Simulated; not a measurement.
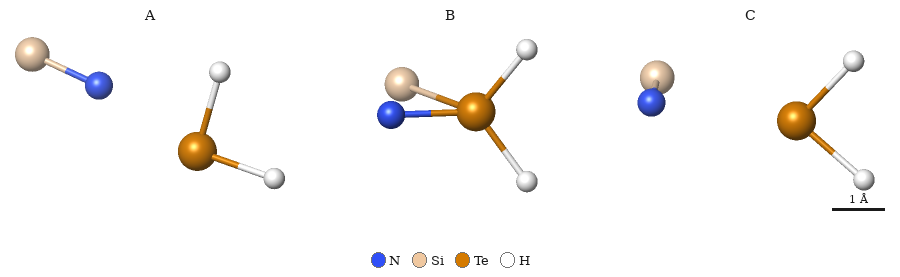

3 geometries from one relaxation of SiNH2Te (charge −1), in shuffled order. The picture is a ball-and-stick view, seen at a tilt.

It is one of the separated reactants of a reaction.

All numbers below come from RKS PBE-D4/def2-SVPD. (force threshold 0.03 eV/Å; at most 250 steps)

Put them in the order of the run, from the start to the converged end.

B, C, A. They are steps 0, 7, 17, at +166.3 kcal/mol, +11.8 kcal/mol relative to the last. Over 17 geometry steps the energy falls by 166.3 kcal/mol. The largest force component goes from 11 to 0.013 eV/Å. The atom that moves furthest after the best rigid fit is the Si atom (1.50 Å). By element the largest moves are Si 1.50 Å, H 1.35 Å, N 1.29 Å, Te 0.88 Å. Some distances before and after: Si–Te 2.438 → 4.099 Å, N–Te 1.672 → 2.508 Å, N–Si 2.197 → 1.602 Å, H–Te 1.690 → 1.795 Å. New bonds form: N–Si (2.20 → 1.60 Å). Bonds break: N–Te (1.67 → 2.51 Å), Si–Te (2.44 → 4.10 Å). Among the angles between lasting bonds that change: H–Te–H 104.8° → 85.5°. Cost: 53 s on 2 threads of Arm Neoverse N1 (shared host).
